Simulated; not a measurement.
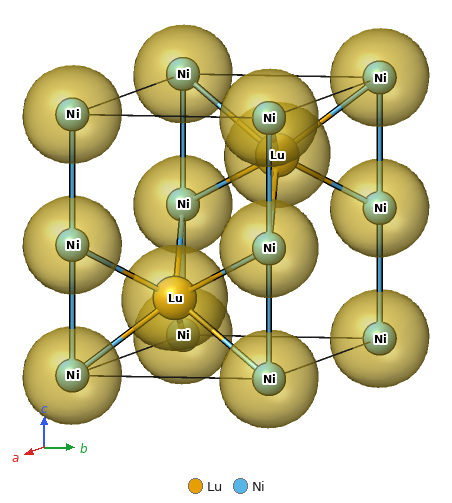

*LuNi. Isosurface of the valence pseudo-density at 0.5 e/Å³ (yellow), seen at an oblique angle. Sticks mark near contacts.*

Space group P6₃/mmc; built by placing these elements on a known structure type; computed pressure about 6 GPa in this cell; the program warned that a starting moment wasn't kept.

Method: DFT, PAW plane waves, LDA, spin-orbit.

The density is the valence pseudo-density of a PAW calculation; it isn't the true density close to the nuclei.

How is the density connected at this value?

Answer. At this value the density breaks into separate islands; it holds about 85 % of the electrons treated as valence (semicore included). It bridges none of the near contacts. It is pinched off along the shortest Lu–Ni (2.59 Å) and Ni–Ni (2.64 Å) contacts. On the grid the lowest density along these lines, outside the cores, is 0.31 e/Å³ (Lu–Ni, 2.59 Å) and 0.31 e/Å³ (Ni–Ni, 2.64 Å).

The run behind this (4 atoms in its input) took 3.2 min on 2 threads of Arm Neoverse N1, with a peak memory of 0.92 GiB. The host was shared, and the program was a development build.
